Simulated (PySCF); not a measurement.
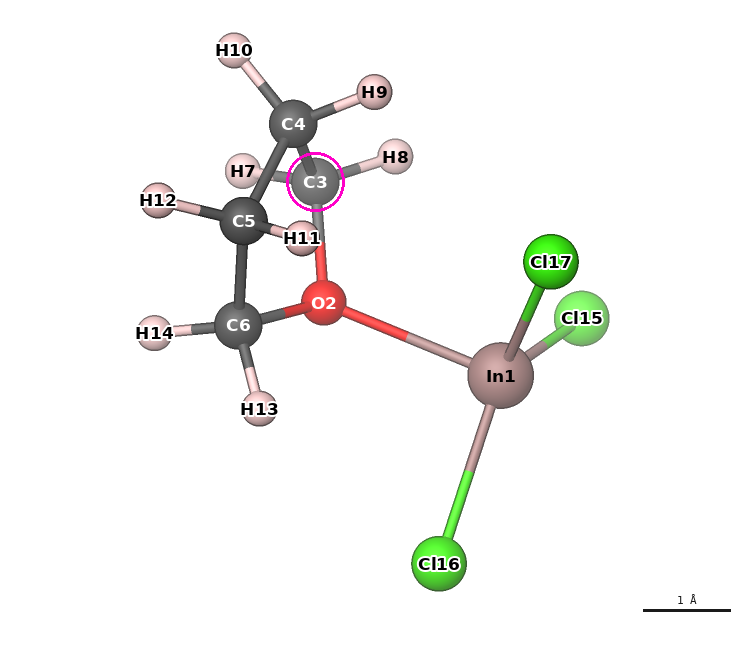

Orthographic view. Depth is shown by fading: the farther an atom, the more it takes the colour of the background. The geometry was computed by an optimisation with PBE0-D3(BJ)/def2-SVP. No frequency run is at hand to confirm it as a minimum.

> Name the neighbours of the circled atom.

The circled atom is C3; it is bonded to O2, C4, H7, H8.

> What is the shortest path along bonds from the circled atom to H12?

C3–C4–C5–H12, 3 bonds; through space the two are 3.22 Å apart.

> Which atom is farthest from the viewer?

Cl15, 2.5 Å behind the mean position.

> Of C3 and H7, which is nearer the viewer?

C3; the bond to H7 points away from the viewer, so it looks shorter than its 1.10 Å.

Timing: the PBE0-D3(BJ)/def2-SVP geometry optimisation behind this (17 atoms in its input) took 4.5 min of wall time on one thread of Arm Neoverse V2, with a peak memory of 0.91 GiB. The host was shared with other jobs.
